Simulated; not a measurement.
# A CdS/MgSe heterostructure: alignment and tunnelling, part 5 of 5

Wanted: offsets, T(E) and decay with thickness for CdS/MgSe. The lead is CdS zinc blende(001) and the layer set into it MgSe zinc blende(001), on a common net of side 4.243 Å (+1.0 % and +0.0 % against typed lattice constants near PBE's). Layer spacings come from each crystal relaxed along the normal on that net, and the joins take bond lengths estimated from both crystals. The first steps treat the bulk crystals alone. r2SCAN has lattice constants of its own, so the true strain differs.

r2SCAN DFT, plane waves, PAW files (the session's first sound run).

So far. Step 13 (Relaxing the interfaces): The largest force component on a free atom ends at 0.0017 eV/Å. Step 14 (T(E) with relaxed joins, stack CdS 12 / MgSe 10 …): At the listed wavevectors the lead's channels close after +0.12 eV and open again at +1.56 eV (grid energies). At +1.76 eV, 0.2 eV over the upper of these grid energies, the mean transmission is 0.0044, and at -0.08 eV it is 0.085. In the worse lead the potential repeats within 12 meV, which the program lets pass.

**15. Band offsets on the relaxed joins**

This step: Band offsets by the line-up of averaged potentials, r2SCAN DFT, plane waves, PAW files.

The spacings at the joins set the interface dipole, so the alignment is repeated on the relaxed stack.

Contents of align.yaml:

```yaml
offset:
  left: { bulk: { run: CdS.run }, window: [4.93, 10.571], period: 2.8446 }
  right: { bulk: { run: MgSe.run }, window: [21.127, 26.064], period: 2.9359 }
  interface: { run: relaxed.run, axis: 3 }
```

Run with:

```console
$ dft align-bands align.yaml -- --threads 4 --pin off
```

The log of the run:

```text
valence offset -0.396 eV, conduction offset +1.449 eV (right less left)
[...]
line-up +0.3777 eV
```

It took 0.07 s on 4 threads of Arm Neoverse V2, shared host.

Numbers from this step:

```yaml
valence_band_offset: -0.3961 eV
conduction_band_offset: 1.449 eV
line_up_of_the_mean_potentials: 0.3777 eV
climb_of_the_potential_across_the_left_window: -0.02186 eV
climb_of_the_potential_across_the_right_window: -0.01612 eV
```

The valence offset is -0.40 eV. Inside the windows the averaged potential varies by 0.022 eV at most, within the program's limit of 0.03 eV. By hand: the valence edge lies +0.855 eV from the mean potential in the first crystal and +0.081 eV in the second, and the means differ by +0.378 eV across the join, so the offset is (+0.081) − (+0.855) + (+0.378) = -0.396 eV.

**16. A check of the settings**

This step: r2SCAN DFT, plane waves, PAW files; ballistic transmission by layer matching, the first crystal as both leads; changed: basis.ecutwfc = "400 K".

System of this step: CdS (12) / MgSe (2). The cell holds 14 atoms: 6 Cd, 6 S, 1 Mg and 1 Se. Cell: a = 4.243 Å, b = 4.243 Å, c = 20.215 Å, α = 84.0°, β = 84.0°, γ = 90.0°. Regions: 0: CdS, 12 atoms (6 Cd and 6 S); 1: MgSe, 2 atoms (1 Mg and 1 Se). The structure's axis is c.

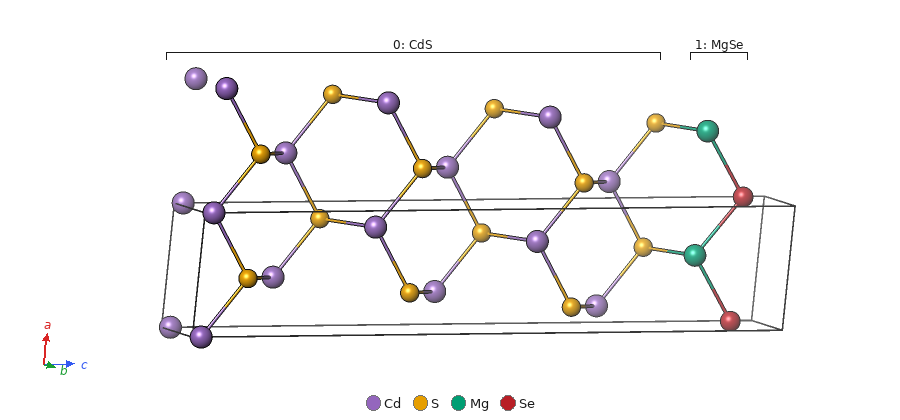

The cell of this step (cadmium purple, sulfur orange, magnesium teal, selenium red). Bonds to atoms that aren't drawn are left out. 2×1×1 cells are drawn. Some periodic images of atoms are drawn too.

This run repeats an earlier one, its twin (the barrier run, CdS 12 / MgSe 2), with one setting changed (basis.ecutwfc; files written aside). The setting was drawn as a possible misstep, on purpose. Where the input is shown as a difference, that is against the step before, not the twin.

Contents of input.yaml:

```yaml
crystal:
  lattice:
    - [4.243, 0.0, 0.0]
    - [0.0, 4.243, 0.0]
    - [2.1215, 2.1215, 19.9913615531]
  atoms:
    - { symbol: Cd, position: [0.0, 0.0, 0.0] }
    - { symbol: S, position: [0.4644275071, -0.0355724929, 0.0711449858] }
    - { symbol: Cd, position: [0.4288550142, 0.4288550142, 0.1422899715] }
    - { symbol: S, position: [-0.1067174786, 0.3932825214, 0.2134349573] }
    - { symbol: Cd, position: [-0.1422899715, -0.1422899715, 0.2845799431] }
    - { symbol: S, position: [0.3221375356, -0.1778624644, 0.3557249288] }
    - { symbol: Cd, position: [0.2865650427, 0.2865650427, 0.4268699146] }
    - { symbol: S, position: [-0.2490074502, 0.2509925498, 0.4980149003] }
    - { symbol: Cd, position: [-0.2845799431, -0.2845799431, 0.5691598861] }
    - { symbol: S, position: [0.1798475641, -0.3201524359, 0.6403048719] }
    - { symbol: Cd, position: [0.1442750712, 0.1442750712, 0.7114498576] }
    - { symbol: S, position: [-0.3912974217, 0.1087025783, 0.7825948434] }
    - { symbol: Mg, position: [-0.423275999, -0.423275999, 0.8465519981] }
    - { symbol: Se, position: [0.0400088103, -0.4599911897, 0.9199823794] }
kpoints:
  mp_grid: { grid: [6, 6, 1] }
scf:
  occupations: { method: fixed }
  max_iter: 120
hamiltonian:
  xc: r2scan
output:
  eigenvalues: true
  transmission:
    leads: [[5, 7]]
    kpoints: [[0.0, 0.0]]
    e_range: [-1.5, 3.4]
    de: 0.06
  write_potential: true
  write_density: true
  volumetric_format: npy
basis:
  ecutwfc: "400 K"
```

Run with:

```console
$ dft run input.yaml --threads 4 --pin off --max-ram 10240MiB --backend cpu --events-out ev --progress --plain --runs-dir out
```

The log of the run:

```text
Error: inconsistent input (basis.ecutwfc, kpoints): the smallest per-k basis holds n_pw = 0 plane waves (k-point 1, counted from 0 among those solved) but the deck needs at least 92 band(s) per channel, and no run solves more bands than the smallest per-k basis has plane waves; raise basis.ecutwfc until the smallest per-k basis, which caps the automatic band count, holds at least 92 plane waves
```

Elapsed: 0.11 s, on 4 threads; peak memory 0.098 GiB.

The program refused the input before any cycle.

The program's message: “Error: inconsistent input (basis.ecutwfc, kpoints): the smallest per-k basis holds n_pw = 0 plane waves (k-point 1, counted from 0 among those solved) but the deck needs at least 92 band(s) per channe …”

The change that led to it: basis.ecutwfc = "400 K".

**17. A check of the settings**

This step: r2SCAN DFT, plane waves, PAW files; ballistic transmission by layer matching, the first crystal as both leads; changed: basis.ecutwfc = "520 ev".

This run repeats an earlier one, its twin (the barrier run, CdS 12 / MgSe 2), with one setting changed (basis.ecutwfc; files written aside). The setting was drawn as a possible misstep, on purpose. Where the input is shown as a difference, that is against the step before, not the twin.

Edit input.yaml of step 16 so:

```diff
@@ -38,2 +38,2 @@
 basis:
-  ecutwfc: "400 K"
+  ecutwfc: "520 ev"
```

The log of the run:

```text
Error: YAML parse error: error: line 39 column 12: unknown unit factor `ev` — a unit is read by its exact case: `eV` is a unit here, `ev` is not
  --> <input>:39:12
   |
37 |   volumetric_format: npy
38 | basis:
39 |   ecutwfc: "520 ev"
   |            ^ unknown unit factor `ev` — a unit is read by its exact case: `eV` is a unit here, `ev` is not
```

It took 0.02 s on 4 threads; peak memory 0.022 GiB.

The program refused the input before any cycle.

The program's message: “Error: YAML parse error: error: line 39 column 12: unknown unit factor `ev` — a unit is read by its exact case: `eV` is a unit here, `ev` is not”

The change that led to it: basis.ecutwfc = "520 ev".

**18. Results**

| Quantity | Value |
| --- | --- |
| valence-band offset (barrier less lead) | -0.392 eV |
| conduction-band offset (barrier less lead) | 1.45 eV |
| valence-band offset, relaxed joins | -0.396 eV |
| conduction-band offset, relaxed joins | 1.45 eV |

On joins as laid the valence offset is -0.39 eV and the conduction offset +1.45 eV. The second crystal's gap straddles the lead's (type I), so it is a barrier for electrons and for holes. Relaxing the joins moves the cell's gap from 1.84 to 1.86 eV. The offsets join the lowest edges, whatever their valley, so carriers of one wavevector can meet a higher barrier. On relaxed joins the offsets are -0.40 and +1.45 eV, of the same type. r2SCAN still narrows gaps, if less than LDA and GGA do, and that error enters the offsets. The transmission is the mean over the listed wavevectors alone, without spin-orbit coupling.

[Logs are printed without paths, hosts, clocks, repeated set-up lines and the standing remarks that a program may print on its own settings, such as how far it seeks lower states.]

[Hosts, paths, dates, database ids (printed as entryN), source tags and the programs' standing remarks are cut or masked in the printed files.]
